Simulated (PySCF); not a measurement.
# Geometry relaxation of C₃H₉Si (charge +1)

The run: geometry relaxation of C₃H₉Si, charge +1, SMILES C[Si+](C)C. Method and program: PBE0-D3(BJ)/def2-SVP geometry optimisation, gas phase (PySCF 2.14.0).

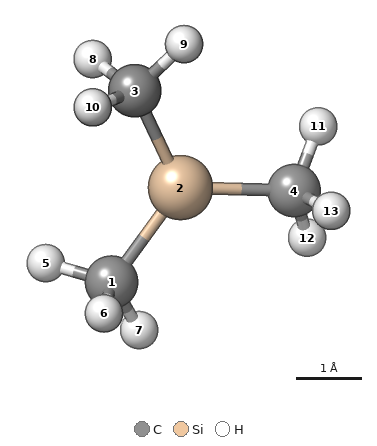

**Figure 1.** The starting structure (ball-and-stick view, seen at a tilt; atoms are numbered from 1 in the order of the input). Bond lengths as drawn: C–H 1.10 to 1.12 Å and C–Si 1.83 Å.

**Input file**
```
{"job": {"xc": "PBE0", "basis": "def2-SVP", "d3": "d3bj", "grid": 1, "kind": "geom"}, "charge": 1, "multiplicity": 1}
C     -1.461212     1.083907     0.009664
Si    -0.003909    -0.020675     0.056009
C      1.649925     0.715213     0.316844
C     -0.195043    -1.832099    -0.094177
H     -1.233741     2.020806    -0.544941
H     -1.692497     1.389049     1.060163
H     -2.357237     0.593166    -0.414000
H      1.961090     1.210488    -0.623692
H      2.413141    -0.030720     0.580776
H      1.612885     1.508230     1.082692
H      0.698515    -2.304456    -0.532496
H     -1.098151    -2.118009    -0.654685
H     -0.299457    -2.239323     0.932821
```

The first line tells a small driver script what to run in PySCF; the rest is the geometry in Å.

Machine: 1 CPU thread, shared host.

Command:
```bash
OMP_NUM_THREADS=1 python <driver script> task.json out
```

**What the program printed**
```
step   0  E = -408.53387850  max force = 0.006193
step   1  E = -408.52096234  max force = 0.061334
step   2  E = -408.53081347  max force = 0.029946
step   3  E = -408.53337845  max force = 0.013119
step   4  E = -408.53393864  max force = 0.003351
step   5  E = -408.53403068  max force = 0.000495
step   6  E = -408.53403638  max force = 0.000295
optimisation converged
```

**Trajectory as extended XYZ (Å, eV, eV/Å), 7 frames, from step=0 to step=6**
```
13
Properties=species:S:1:pos:R:3:forces:R:3 step=0 energy=-11116.77307
C    -1.4612    1.0839    0.0097   -0.1371   0.2155   0.0686
Si   -0.0039   -0.0207    0.0560   -0.0026   0.0055   0.0036
C     1.6499    0.7152    0.3168   -0.0025   0.0180   0.0041
C    -0.1950   -1.8321   -0.0942    0.0007  -0.0203   0.0076
H    -1.2337    2.0208   -0.5449   -0.0861  -0.2608   0.1630
H    -1.6925    1.3890    1.0602    0.0523  -0.0837  -0.3184
H    -2.3572    0.5932   -0.4140    0.1708   0.1241   0.0889
H     1.9611    1.2105   -0.6237    0.0019  -0.0133   0.0017
H     2.4131   -0.0307    0.5808    0.0010   0.0015   0.0002
H     1.6129    1.5082    1.0827    0.0022  -0.0060  -0.0062
H     0.6985   -2.3045   -0.5325   -0.0177   0.0056   0.0036
H    -1.0981   -2.1180   -0.6547    0.0184   0.0018   0.0130
H    -0.2995   -2.2393    0.9328   -0.0014   0.0120  -0.0298
13
Properties=species:S:1:pos:R:3:forces:R:3 step=1 energy=-11116.42160
C    -1.3832    1.1027    0.0142    1.6235   0.4025  -1.2020
Si   -0.0434   -0.0344    0.0583    1.2141  -0.7349  -0.2777
C     1.6109    0.6848    0.2746    0.2503  -0.1529   0.0213
C    -0.2613   -1.8253   -0.0509   -0.2249  -0.1397   0.2791
H    -1.1919    1.9268   -0.6456    0.4198   1.0013  -0.3866
H    -1.4087    1.4332    0.9986   -0.3394   1.2628   2.4920
H    -2.2870    0.7248   -0.2586   -3.1539  -1.5048  -0.7184
H     1.9037    1.1598   -0.6814    0.0427  -0.0285  -0.0069
H     2.3719   -0.0589    0.5517    0.0306   0.0293  -0.0630
H     1.5965    1.4871    1.0216   -0.0028   0.1891   0.1357
H     0.6100   -2.3083   -0.4899    0.3578  -0.2124  -0.1568
H    -1.1662   -2.0998   -0.6011   -0.1934  -0.0898  -0.0589
H    -0.3573   -2.2167    0.9831   -0.0243  -0.0220  -0.0576
13
Properties=species:S:1:pos:R:3:forces:R:3 step=2 energy=-11116.68967
C    -1.4223    1.0943    0.0110    0.8028   0.1247   0.1757
Si   -0.0295   -0.0306    0.0560    0.7095  -0.3800  -0.0597
C     1.6255    0.7051    0.3049    0.0775  -0.1013   0.0687
C    -0.2289   -1.8356   -0.0823   -0.0365  -0.0305   0.0710
H    -1.1735    1.9678   -0.5692    0.2281   0.8285  -0.3304
H    -1.5741    1.4040    1.0385   -0.2322   0.3908   0.7264
H    -2.3129    0.6788   -0.3666   -1.5399  -0.7799  -0.5316
H     1.9316    1.1922   -0.6407    0.0172  -0.0122  -0.0190
H     2.3907   -0.0392    0.5756   -0.0299   0.0586  -0.0313
H     1.5933    1.5039    1.0641   -0.0032   0.0106   0.0047
H     0.6580   -2.3108   -0.5213    0.0930  -0.0570  -0.0366
H    -1.1311   -2.1164   -0.6406   -0.0803  -0.0379  -0.0309
H    -0.3329   -2.2381    0.9454   -0.0061  -0.0144  -0.0069
13
Properties=species:S:1:pos:R:3:forces:R:3 step=3 energy=-11116.75946
C    -1.4464    1.0888    0.0106    0.4120   0.0132   0.2017
Si   -0.0168   -0.0264    0.0555    0.3086  -0.1569  -0.0120
C     1.6380    0.7137    0.3124    0.0101  -0.0560   0.0413
C    -0.2091   -1.8369   -0.0904    0.0028   0.0084   0.0173
H    -1.2003    1.9911   -0.5485    0.0806   0.4269  -0.1645
H    -1.6428    1.3943    1.0481   -0.1052   0.1432   0.2342
H    -2.3376    0.6400   -0.3945   -0.6746  -0.3613  -0.2577
H     1.9474    1.2059   -0.6299    0.0055  -0.0117  -0.0115
H     2.4033   -0.0312    0.5792   -0.0275   0.0405  -0.0146
H     1.6015    1.5095    1.0758   -0.0019  -0.0158  -0.0133
H     0.6823   -2.3097   -0.5293    0.0190  -0.0131  -0.0086
H    -1.1115   -2.1210   -0.6501   -0.0263  -0.0142  -0.0103
H    -0.3136   -2.2427    0.9360   -0.0032  -0.0031  -0.0019
13
Properties=species:S:1:pos:R:3:forces:R:3 step=4 energy=-11116.77471
C    -1.4535    1.0913    0.0109    0.1169   0.0117   0.0298
Si   -0.0121   -0.0231    0.0565    0.1371  -0.0886  -0.0147
C     1.6457    0.7084    0.3129   -0.0117  -0.0072   0.0210
C    -0.2056   -1.8340   -0.0900   -0.0058   0.0021  -0.0024
H    -1.2126    2.0045   -0.5507    0.0087   0.1438  -0.0225
H    -1.6574    1.4011    1.0517   -0.0605   0.0674   0.0610
H    -2.3550    0.6293   -0.3994   -0.1723  -0.1145  -0.0493
H     1.9569    1.1992   -0.6296    0.0046  -0.0083  -0.0067
H     2.4074   -0.0391    0.5785   -0.0125   0.0098  -0.0060
H     1.6133    1.5036    1.0766    0.0012  -0.0021  -0.0070
H     0.6859   -2.3076   -0.5293    0.0061  -0.0046  -0.0027
H    -1.1087   -2.1181   -0.6496   -0.0088  -0.0084  -0.0003
H    -0.3101   -2.2401    0.9363   -0.0029  -0.0012  -0.0003
13
Properties=species:S:1:pos:R:3:forces:R:3 step=5 energy=-11116.77721
C    -1.4551    1.0944    0.0120    0.0255   0.0051   0.0010
Si   -0.0075   -0.0230    0.0561    0.0065   0.0029   0.0016
C     1.6501    0.7061    0.3132   -0.0039   0.0027   0.0057
C    -0.2042   -1.8342   -0.0912   -0.0088   0.0052  -0.0100
H    -1.2222    2.0163   -0.5468   -0.0057   0.0000   0.0117
H    -1.6704    1.4083    1.0523   -0.0139   0.0034  -0.0081
H    -2.3579    0.6218   -0.3995   -0.0036  -0.0137   0.0038
H     1.9638    1.1929   -0.6307    0.0036  -0.0067  -0.0036
H     2.4091   -0.0428    0.5806    0.0033  -0.0017   0.0004
H     1.6193    1.5033    1.0746   -0.0020   0.0007  -0.0048
H     0.6865   -2.3094   -0.5310   -0.0007   0.0008  -0.0005
H    -1.1084   -2.1180   -0.6498    0.0003  -0.0013   0.0012
H    -0.3089   -2.2402    0.9351   -0.0006   0.0025   0.0014
13
Properties=species:S:1:pos:R:3:forces:R:3 step=6 energy=-11116.77737
C    -1.4565    1.0935    0.0130    0.0080   0.0080   0.0032
Si   -0.0057   -0.0200    0.0570   -0.0044  -0.0038   0.0020
C     1.6538    0.7046    0.3134   -0.0059   0.0103   0.0022
C    -0.2050   -1.8306   -0.0921   -0.0052   0.0007  -0.0097
H    -1.2284    2.0179   -0.5438   -0.0053  -0.0064   0.0054
H    -1.6777    1.4064    1.0524   -0.0044  -0.0038  -0.0053
H    -2.3564    0.6151   -0.3998    0.0152   0.0004   0.0040
H     1.9697    1.1871   -0.6320    0.0027  -0.0047  -0.0027
H     2.4105   -0.0459    0.5830   -0.0013  -0.0026   0.0019
H     1.6249    1.5041    1.0723    0.0007   0.0031  -0.0036
H     0.6848   -2.3067   -0.5326   -0.0013  -0.0015   0.0006
H    -1.1100   -2.1132   -0.6501    0.0008  -0.0001   0.0009
H    -0.3097   -2.2367    0.9342    0.0004   0.0004   0.0011
```

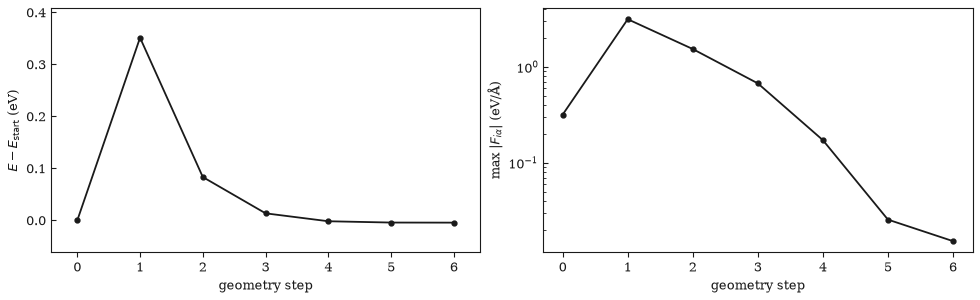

**Figure 2.** Progress of the relaxation, step by step (steps are counted from 0). After 6 geometry steps the energy has fallen by 0.004 eV. Largest force component: 0.32 eV/Å at the start, 0.015 eV/Å at the end. The largest move after the best rigid fit is that of H7, 0.013 Å. Largest moves by element: H 0.013 Å, C 0.003 Å, Si 0.002 Å. Among the contacts that change: C1–H6 1.118 → 1.108 Å, C1–H5 1.112 → 1.103 Å. (Atoms are counted from 1 in the order of the input.)

**Results in brief**

- outcome: converged
- total energy: −408.534036 hartree
- point group: C1
- wall time: 20 s
- peak memory: 0.47 GiB

Hardware: one thread of Arm Neoverse V2. The machine was shared with other jobs.
